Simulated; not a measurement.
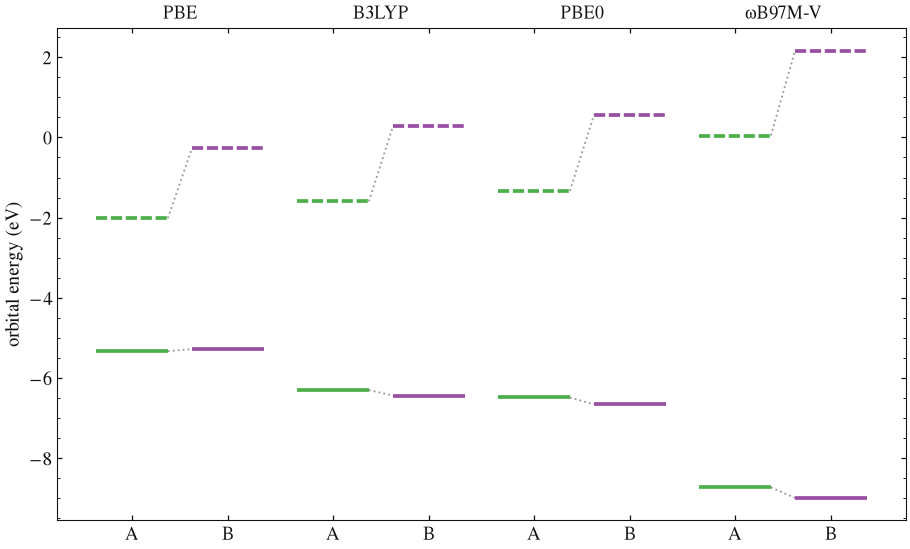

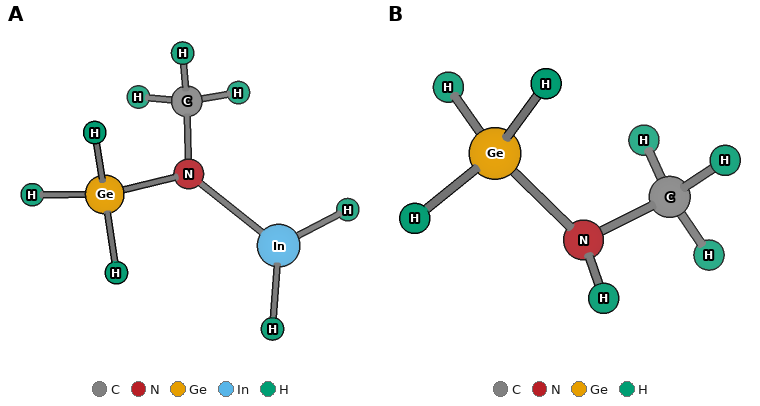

One change: A, CH₈GeInN (SMILES C[N]([GeH3])[InH2]), becomes B, CH₇GeN (SMILES C[NH][GeH3]). InH₂ on N is replaced by H. HOMO (solid) and LUMO (dashed) computed in def2-TZVPP at PBE0-D4/def2-TZVP geometries, both minima by their frequencies, gas phase. Empty levels above zero depend strongly on the basis.

Q: What does the change do to HOMO and LUMO?

A: PBE: the HOMO rises by 0.05 eV, the LUMO rises by 1.75 eV, and the separation goes from 3.32 to 5.01 eV. B3LYP: the HOMO falls by 0.13 eV, the LUMO rises by 1.87 eV, and the separation goes from 4.71 to 6.71 eV. PBE0: the HOMO falls by 0.17 eV, the LUMO rises by 1.89 eV, and the separation goes from 5.15 to 7.22 eV. ωB97M-V: the HOMO falls by 0.26 eV, the LUMO rises by 2.11 eV, and the separation goes from 8.77 to 11.15 eV.

Q: Do the functionals agree on the effect?

A: Not on every direction; the HOMO shift lies between −0.26 and 0.05 eV and the LUMO shift between 1.75 and 2.11 eV, while the separations themselves differ by up to 6.1 eV between functionals.

Note: core potentials past krypton; spin-orbit coupling is left out, and with In it can shift these values.
